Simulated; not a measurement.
# States layer by layer in La/Au(100)

The density of states of La/Au(100), projected onto the atoms of each layer (LDA, 5 × 5 k-points in the plane). Symbols along the top name the layers, the dashed line is the Fermi level. The brightest or darkest 1 % of values share one colour.

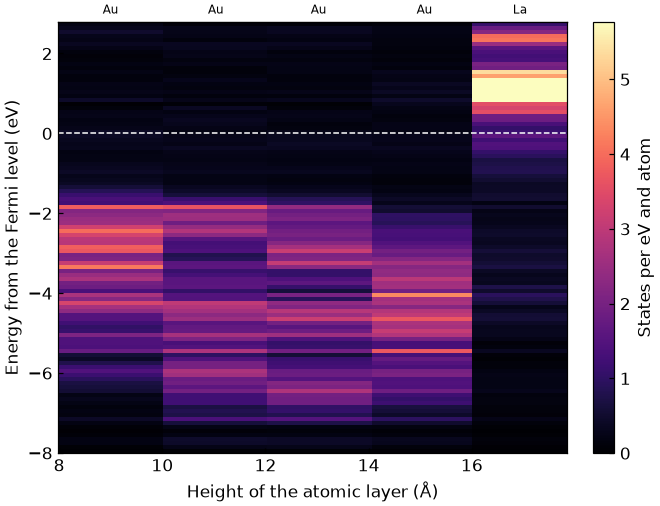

Within 1 eV of the Fermi level the La layer at 16.9 Å (one atom a cell, where full layers have four) has the most states, 3.05 per eV and atom, and the Au layers at 13.0 and 15.1 Å the fewest, 0.24. There is one La atom to 33.3 Å² of surface. La sits on the upper face alone, in hollows; whether it would rather sit elsewhere isn't told here. The lower face is bare. Only some of the empty bands were computed, so the map stops below the last of them and may lack states near its top. Spin–orbit coupling is left out.

Measured cost: 2.9 min on 4 threads of Intel Xeon 6975P-C (Granite Rapids), shared host (relaxation of atoms and DOS, LDA, LaAu16, 17 atoms, k-mesh 5×5×1, cutoff 420 eV).
